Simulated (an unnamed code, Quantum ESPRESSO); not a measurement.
# Ti(0001), 4 layers, one monolayer of C on hcp sites: vacuum level and surface dipole, part 3 of 6

Aim: the work function of each face of Ti(0001), 4 layers, one monolayer of C on hcp sites, and how it moves with functional, pseudopotentials and boundary condition.

Quantum ESPRESSO 7.5; plane-wave DFT, PBE, GBRV ultrasoft pseudopotentials; geometry and cross-check by the unnamed code with PAW datasets.

So far. Step 5 (Planar and running averages): Where the running mean is not flat inside, average.x's window, rounded to the grid, doesn't match the spacings there. Step 6 (Valence density): The density integrates to 52.000 electrons, as the 52 of the input ask.

## Step 7: Projections on atomic orbitals

Projections on atomic orbitals tell which layers and orbitals hold the states near the zero of energy.

pdos.in

```
&projwfc
  prefix = 'scf'
  outdir = './out'
  filpdos = 'pdos'
  Emin = -6.369
  Emax = 5.631
  DeltaE = 0.1
  ngauss = 0
  degauss = 0.01
/
```

Launch:

```console
$ OMP_NUM_THREADS=1 mpirun -n 4 projwfc.x -in pdos.in > pdos.out
```

The program printed:

```text
[banner, memory and clock lines left out]
Program PROJWFC v.7.5 starts

          URL

     ./out/scf.save/

     IMPORTANT: XC functional enforced from input :
     Exchange-correlation= PBE
                           (   1   4   3   4   0   0   0)
     Any further DFT definition will be discarded
     Please, verify this is what you really want

     Check: negative core charge=   -0.000003

     negative rho (up, down):  7.129E-03 0.000E+00

     Adding external electric field

     Computed dipole along edir(3) :
        Dipole               -0.1698 Ry au,         -0.4316 Debye
        Dipole field         -0.0016 Ry au,

        Potential amp.        0.1522 Ry
        Total length         47.2164 bohr

     Gaussian broadening (read from input): ngauss,degauss=   0    0.010000

     Calling projwave ....
     one sub-group per band group will be used

     linear algebra parallelized on   4 procs

  Problem Sizes
  natomwfc =           44
  nx       =           22
  nbnd     =           31
  nkstot   =           74
  npwx     =         1454
  nkb      =           80

     Atomic states used for projection
     (read from pseudopotential files):

     state #   1: atom   1 (Ti ), wfc  1 (l=0 m= 1)
     state #   2: atom   1 (Ti ), wfc  2 (l=1 m= 1)
     state #   3: atom   1 (Ti ), wfc  2 (l=1 m= 2)
     state #   4: atom   1 (Ti ), wfc  2 (l=1 m= 3)
     state #   5: atom   1 (Ti ), wfc  3 (l=0 m= 1)
     state #   6: atom   1 (Ti ), wfc  4 (l=2 m= 1)
     state #   7: atom   1 (Ti ), wfc  4 (l=2 m= 2)
     state #   8: atom   1 (Ti ), wfc  4 (l=2 m= 3)
     state #   9: atom   1 (Ti ), wfc  4 (l=2 m= 4)
     state #  10: atom   1 (Ti ), wfc  4 (l=2 m= 5)
     state #  11: atom   2 (Ti ), wfc  1 (l=0 m= 1)
     state #  12: atom   2 (Ti ), wfc  2 (l=1 m= 1)
     state #  13: atom   2 (Ti ), wfc  2 (l=1 m= 2)
     state #  14: atom   2 (Ti ), wfc  2 (l=1 m= 3)
     state #  15: atom   2 (Ti ), wfc  3 (l=0 m= 1)
     state #  16: atom   2 (Ti ), wfc  4 (l=2 m= 1)
     state #  17: atom   2 (Ti ), wfc  4 (l=2 m= 2)
     state #  18: atom   2 (Ti ), wfc  4 (l=2 m= 3)
     state #  19: atom   2 (Ti ), wfc  4 (l=2 m= 4)
     state #  20: atom   2 (Ti ), wfc  4 (l=2 m= 5)
     state #  21: atom   3 (Ti ), wfc  1 (l=0 m= 1)
     state #  22: atom   3 (Ti ), wfc  2 (l=1 m= 1)
     state #  23: atom   3 (Ti ), wfc  2 (l=1 m= 2)
     state #  24: atom   3 (Ti ), wfc  2 (l=1 m= 3)
     state #  25: atom   3 (Ti ), wfc  3 (l=0 m= 1)
     state #  26: atom   3 (Ti ), wfc  4 (l=2 m= 1)
     state #  27: atom   3 (Ti ), wfc  4 (l=2 m= 2)
     state #  28: atom   3 (Ti ), wfc  4 (l=2 m= 3)
     state #  29: atom   3 (Ti ), wfc  4 (l=2 m= 4)
     state #  30: atom   3 (Ti ), wfc  4 (l=2 m= 5)
     state #  31: atom   4 (Ti ), wfc  1 (l=0 m= 1)
     state #  32: atom   4 (Ti ), wfc  2 (l=1 m= 1)
     state #  33: atom   4 (Ti ), wfc  2 (l=1 m= 2)
     state #  34: atom   4 (Ti ), wfc  2 (l=1 m= 3)
     state #  35: atom   4 (Ti ), wfc  3 (l=0 m= 1)
     state #  36: atom   4 (Ti ), wfc  4 (l=2 m= 1)
     state #  37: atom   4 (Ti ), wfc  4 (l=2 m= 2)
     state #  38: atom   4 (Ti ), wfc  4 (l=2 m= 3)
     state #  39: atom   4 (Ti ), wfc  4 (l=2 m= 4)
     state #  40: atom   4 (Ti ), wfc  4 (l=2 m= 5)
     state #  41: atom   5 (C  ), wfc  1 (l=0 m= 1)
     state #  42: atom   5 (C  ), wfc  2 (l=1 m= 1)
     state #  43: atom   5 (C  ), wfc  2 (l=1 m= 2)
     state #  44: atom   5 (C  ), wfc  2 (l=1 m= 3)

[... projections of each state ...]
Lowdin Charges:

     Atom #   1: total charge =  11.6629, s =  3.0920,
     Atom #   1: total charge =  11.6629, p =  5.9900, pz=  1.9969, px=  1.9965, py=  1.9965,
     Atom #   1: total charge =  11.6629, d =  2.5809, dz2=  0.4631, dxz=  0.4940, dyz=  0.4940, dx2-y2=  0.5649, dxy=  0.5649,
     Atom #   2: total charge =  11.6522, s =  3.0359,
     Atom #   2: total charge =  11.6522, p =  5.9899, pz=  1.9960, px=  1.9970, py=  1.9970,
     Atom #   2: total charge =  11.6522, d =  2.6264, dz2=  0.5652, dxz=  0.5066, dyz=  0.5066, dx2-y2=  0.5240, dxy=  0.5240,
     Atom #   3: total charge =  11.6279, s =  3.0454,
     Atom #   3: total charge =  11.6279, p =  5.9898, pz=  1.9964, px=  1.9967, py=  1.9967,
     Atom #   3: total charge =  11.6279, d =  2.5927, dz2=  0.5265, dxz=  0.4801, dyz=  0.4801, dx2-y2=  0.5530, dxy=  0.5530,
     Atom #   4: total charge =  11.2036, s =  2.6266,
     Atom #   4: total charge =  11.2036, p =  5.9525, pz=  1.9849, px=  1.9838, py=  1.9838,
     Atom #   4: total charge =  11.2036, d =  2.6245, dz2=  0.4088, dxz=  0.5485, dyz=  0.5485, dx2-y2=  0.5593, dxy=  0.5593,
     Atom #   5: total charge =   4.7022, s =  1.5452,
     Atom #   5: total charge =   4.7022, p =  3.1570, pz=  1.0411, px=  1.0580, py=  1.0580,
     Atom #   5: total charge =   4.7022, d =  0.0000, dz2=  0.0000, dxz=  0.0000, dyz=  0.0000, dx2-y2=  0.0000, dxy=  0.0000,
     Spilling Parameter:   0.0221
```

This step gave:

```
spilling of the projection : 0.0221
```

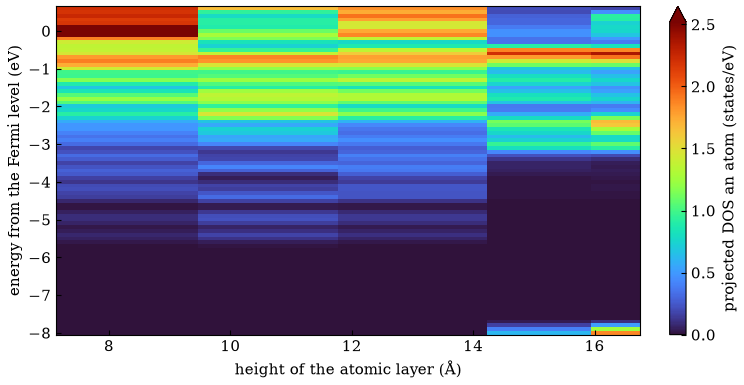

Projected DOS an atom over height of the atomic layer and energy from the Fermi level. Columns are the atomic layers from the bottom up.

The atomic orbitals miss 2.2 % of the occupied states, so charges and projections are rough.

## Step 8: SCF with pw.x: open boundaries by the effective screening medium

Open boundaries by another road: assume_isolated = 'esm' with bc1, the slab centred on z = 0.

esm.in

```
&control
  prefix = 'esm'
  outdir = './out'
  pseudo_dir = './pseudo'
  calculation = 'scf'
  tprnfor = .true.
/
&system
  ibrav = 0
  nat = 5
  ntyp = 2
  ecutwfc = 40
  ecutrho = 200
  occupations = 'smearing'
  smearing = 'mv'
  degauss = 0.02
  assume_isolated = 'esm'
  esm_bc = 'bc1'
/
&electrons
  conv_thr = 1e-07
  mixing_beta = 0.4
  electron_maxstep = 120
  mixing_mode = 'local-TF'
/
ATOMIC_SPECIES
  Ti  47.8670  ti_pbe_v1.4.uspp.F.UPF
  C   12.0110  c_pbe_v1.2.uspp.F.UPF
CELL_PARAMETERS angstrom
  2.95000000002073 0.00000000000000 0.00000000000000
  1.47500000001037 2.55477494118205 0.00000000000000
  0.00000000000000 0.00000000000000 26.02690000000000
ATOMIC_POSITIONS crystal
  Ti  0.666666666667 0.666666666667 -0.154597634155
  Ti  -0.000000000000 -0.000000000000 -0.064602283155
  Ti  0.666666666667 0.666666666667 0.022580940171
  Ti  -0.000000000000 -0.000000000000 0.123292815694
  C   0.666666666667 0.666666666667 0.154597634155
K_POINTS automatic
  12 12 1 0 0 0
```

Launch:

```console
$ OMP_NUM_THREADS=1 mpirun -n 4 pw.x -nk 4 -in esm.in > esm.out
```

The program printed:

```text
[banner, memory and clock lines left out]
Program PWSCF v.7.5 starts
[citation notice left out]

[...]
Message from routine setup:
[...]
bravais-lattice index     =            0
     lattice parameter (alat)  =       5.5747  a.u.
     unit-cell volume          =    1323.7126 (a.u.)^3
     number of atoms/cell      =            5
     number of atomic types    =            2
     number of electrons       =        52.00
     number of Kohn-Sham states=           31
     kinetic-energy cutoff     =      40.0000  Ry
     charge density cutoff     =     200.0000  Ry
     scf convergence threshold =      1.0E-07
     mixing beta               =       0.4000
     number of iterations used =            8  local-TF  mixing
     Exchange-correlation= SLA  PW   PBE  PBE
                           (   1   4   3   4   0   0   0)

     Effective Screening Medium Method
     Boundary Conditions: Vacuum-Slab-Vacuum
     total charge in unit cell        =   0.0000
     grid points for fit at edges     =        4

[...]
PseudoPot. # 1 for Ti read from file:
     ./pseudo/ti_pbe_v1.4.uspp.F.UPF
     Pseudo is Ultrasoft + core correction, Zval = 12.0
     Generated by new atomic code, or converted to UPF format
     Using radial grid of  851 points,  6 beta functions with:
                l(1) =   0
                l(2) =   0
                l(3) =   1
                l(4) =   1
                l(5) =   2
                l(6) =   2
     Q(r) pseudized with  6 coefficients,  rinner =    1.000   1.000   1.000
                                                       1.000   1.000

     PseudoPot. # 2 for C  read from file:
     ./pseudo/c_pbe_v1.2.uspp.F.UPF
     Pseudo is Ultrasoft + core correction, Zval =  4.0
     Generated by new atomic code, or converted to UPF format
     Using radial grid of  721 points,  4 beta functions with:
                l(1) =   0
                l(2) =   0
                l(3) =   1
                l(4) =   1
     Q(r) pseudized with  8 coefficients,  rinner =    1.100   1.100   1.100

     atomic species   valence    mass     pseudopotential
     Ti               12.00    47.86700     Ti( 1.00)
     C                 4.00    12.01100     C ( 1.00)

      6 Sym. Ops. (no inversion) found

[...]
number of k points=    19  Marzari-Vanderbilt smearing, width (Ry)=  0.0200
[...]
Dense  grid:    63437 G-vectors     FFT dimensions: (  25,  25, 225)

     Smooth grid:    45343 G-vectors     FFT dimensions: (  24,  24, 200)

     Check: negative core charge=   -0.000003

     Initial potential from superposition of free atoms

     starting charge      47.9998, renormalised to      52.0000

     negative rho (up, down):  1.188E-02 0.000E+00
     Starting wfcs are   44 randomized atomic wfcs

     Self-consistent Calculation

     iteration #  1     ecut=    40.00 Ry     beta= 0.40
     Davidson diagonalization with overlap
     c_bands:  2 eigenvalues not converged
     c_bands:  2 eigenvalues not converged
     ethr =  1.00E-02,  avg # of iterations = 17.2

     negative rho (up, down):  5.008E-02 0.000E+00

     total energy              =    -493.83270014 Ry
     estimated scf accuracy    <     403.36821251 Ry

     iteration #  2     ecut=    40.00 Ry     beta= 0.40
[...]
negative rho (up, down):  1.394E-01 0.000E+00

[...]
total energy              =    -480.21151090 Ry
     estimated scf accuracy    <     293.74966931 Ry

     iteration #  3     ecut=    40.00 Ry     beta= 0.40
[...]
c_bands:  2 eigenvalues not converged
     c_bands:  2 eigenvalues not converged
     c_bands:  5 eigenvalues not converged
     c_bands:  4 eigenvalues not converged
     c_bands:  1 eigenvalues not converged
[...]
negative rho (up, down):  1.112E-01 0.000E+00

[...]
total energy              =    -484.01309909 Ry
     estimated scf accuracy    <      61.43025186 Ry

     iteration #  4     ecut=    40.00 Ry     beta= 0.40
[...]
c_bands:  3 eigenvalues not converged
[...]
negative rho (up, down):  8.494E-02 0.000E+00

[...]
total energy              =    -484.63821538 Ry
     estimated scf accuracy    <      13.09558416 Ry

     iteration #  5     ecut=    40.00 Ry     beta= 0.40
[...]
c_bands:  3 eigenvalues not converged
[...]
negative rho (up, down):  6.008E-02 0.000E+00

[...]
total energy              =    -487.26405538 Ry
     estimated scf accuracy    <      61.77623413 Ry

     iteration #  6     ecut=    40.00 Ry     beta= 0.40
[...]
negative rho (up, down):  5.199E-02 0.000E+00

[...]
total energy              =    -487.95980275 Ry
     estimated scf accuracy    <       2.56969277 Ry

[...]
iteration # 59     ecut=    40.00 Ry     beta= 0.40
[...]
negative rho (up, down):  7.310E-03 0.000E+00

[...]
total energy              =    -488.25287612 Ry
     estimated scf accuracy    <       0.00000044 Ry

     iteration # 60     ecut=    40.00 Ry     beta= 0.40
[...]
negative rho (up, down):  7.310E-03 0.000E+00

[...]
total energy              =    -488.25287979 Ry
     estimated scf accuracy    <       0.00000013 Ry

     iteration # 61     ecut=    40.00 Ry     beta= 0.40
[...]
c_bands:  1 eigenvalues not converged
[...]
negative rho (up, down):  7.311E-03 0.000E+00

[...]
total energy              =    -488.25287992 Ry
     estimated scf accuracy    <       0.00000022 Ry

     iteration # 62     ecut=    40.00 Ry     beta= 0.40
[...]
negative rho (up, down):  7.309E-03 0.000E+00

[...]
End of self-consistent calculation

          k = 0.0000 0.0000 0.0000 (  5715 PWs)   bands (ev):

   -62.3957 -62.2562 -62.1043 -60.8361 -38.8232 -38.6328 -38.3621 -38.3621
   -38.2342 -38.2342 -38.2219 -38.1155 -38.1155 -37.2280 -36.9216 -36.9216
   -15.2096 -11.0389  -9.7790  -8.5249  -8.1045  -6.9183  -6.9183  -5.9099
    -5.5222  -4.9619  -4.7097  -4.7083  -4.6814  -4.6811  -4.6462

          k = 0.0000 0.0962 0.0000 (  5701 PWs)   bands (ev):

   -62.3910 -62.2511 -62.1005 -60.8305 -38.8141 -38.6303 -38.3939 -38.3694
   -38.2785 -38.2421 -38.2076 -38.1429 -38.1212 -37.2229 -36.9628 -36.9310
   -15.0890 -10.8549  -9.6156  -8.3826  -7.9918  -7.0886  -6.8278  -5.8863
    -5.4963  -5.2107  -4.9054  -4.7365  -4.6203  -4.5985  -4.5681

[...]
the Fermi energy is    -5.4592 ev

!    total energy              =    -488.25288075 Ry
     estimated scf accuracy    <       0.00000004 Ry
     smearing contrib. (-TS)   =      -0.00207518 Ry
     internal energy E=F+TS    =    -488.25080557 Ry

     The total energy is F=E-TS. E is the sum of the following terms:
     one-electron contribution =    7731.23944561 Ry
     hartree contribution      =   -3881.72812339 Ry
     xc contribution           =     -75.70962199 Ry
     ewald contribution        =   -4262.05250580 Ry

     convergence has been achieved in  62 iterations

     negative rho (up, down):  7.309E-03 0.000E+00

     Forces acting on atoms (cartesian axes, Ry/au):

     atom    1 type  1   force =     0.00000000    0.00000000    0.01677357
     atom    2 type  1   force =     0.00000000    0.00000000   -0.01576065
     atom    3 type  1   force =     0.00000000    0.00000000   -0.00027317
     atom    4 type  1   force =     0.00000000    0.00000000    0.00161517
     atom    5 type  2   force =     0.00000000    0.00000000   -0.00232829

     Total force =     0.023192     Total SCF correction =     0.000811

[...]
```

This step gave:

| Item | Value |
| --- | --- |
| free energy | -6643.0189 eV |
| Fermi energy | -5.459 eV |
| vacuum line at the lower end of the cell, over the Fermi level | 4.388 eV |
| vacuum line at the upper end of the cell, over the Fermi level | 6.531 eV |

The potential energy, planar mean oscillates, so the rows of the table below give means over windows of 2 Å about each position, cut where the curve ends. Its maxima inside the range that stand out by 2 % of the span (Å: eV): -2.9: -0.208, -0.6: -0.722, 1.9: 0.874. Its minima: -4.0: -19.6, -1.7: -19.2, 0.6: -19.4, 3.2: -19.0.

Electrostatic potential energy of an electron; zero at the Fermi level. Potential energy, planar mean against z; means over each step:

```tsv
z (Å)	potential energy, planar mean (eV)
-12	4.39
-10	4.39
-8	4.37
-6	3.06
-4	-10.2
-2	-9.64
0	-9.06
2	-4.28
4	-8.99
6	6.30
8	6.53
10	6.53
12	6.53
```

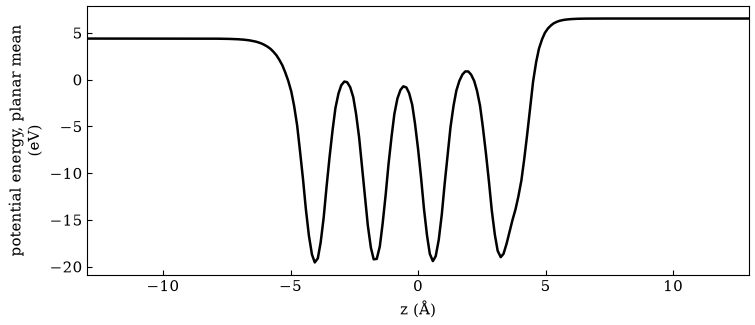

Potential energy, planar mean, plotted against z.

The vacuum levels are read from the outermost 0.7 Å of the cell on either side.

The run needed 62 iterations to bring the estimated error under 1e-07 Ry; the largest force on any atom, held or free, is 0.43 eV/Å.

The upper level is 6.531 eV against 6.538 eV from the periodic run.

(Part 3 of 6 ends here.)

[Logs are printed without paths, hosts, clocks, repeated set-up lines and the standing remarks that a program may print on its own settings, such as how far it seeks lower states.]

[Hosts, paths, dates, database ids (printed as entryN), source tags and the programs' standing remarks are cut or masked in the printed files.]

[Maps of the electrostatic potential energy from the unnamed code leave out the sawtooth potential of an applied field or a dipole correction, so their vacuum need not be flat; planar profiles and work functions include it.]
